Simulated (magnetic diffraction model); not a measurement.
# Neutron lines of InGaFeS₄ and the arrangement of its moments

Magnetic parts of calculated neutron powder patterns of InGaFeS₄ (space group R3m, No. 160), with a = 4.134 Å and c = 29.641 Å (a hypothetical crystal), at 1.8 Å, for three assumed arrangements with the propagation vector (0, 0, 3/2) and 3.82 μ_B on Fe. Nuclear parts are left out, and so are lines whose whole intensity is under 0.2 % of the strongest nuclear line.

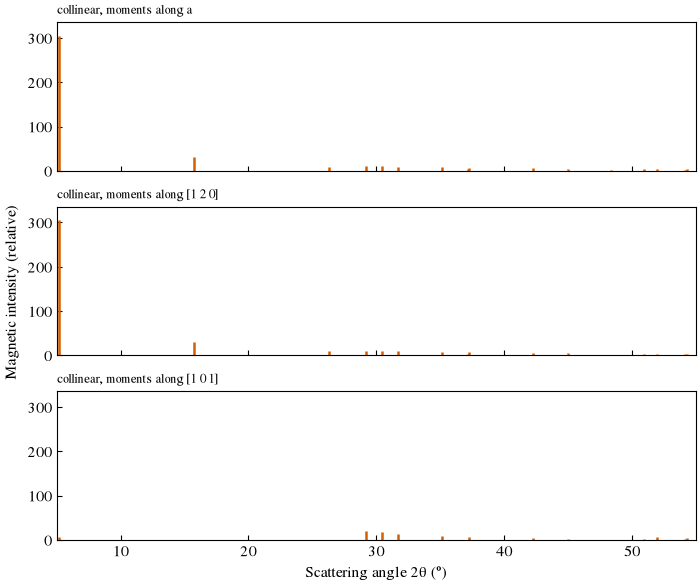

Neutrons see only the part of a moment that stands across the scattering vector. Among the plotted lines 0 0 3/2 at 5.2° differs most: 305 for “collinear, moments along a” and 5.83 for “collinear, moments along [1 0 1]”. “Collinear, moments along a” and “collinear, moments along [1 2 0]” give the same powder pattern, so such a measurement can't tell them apart.
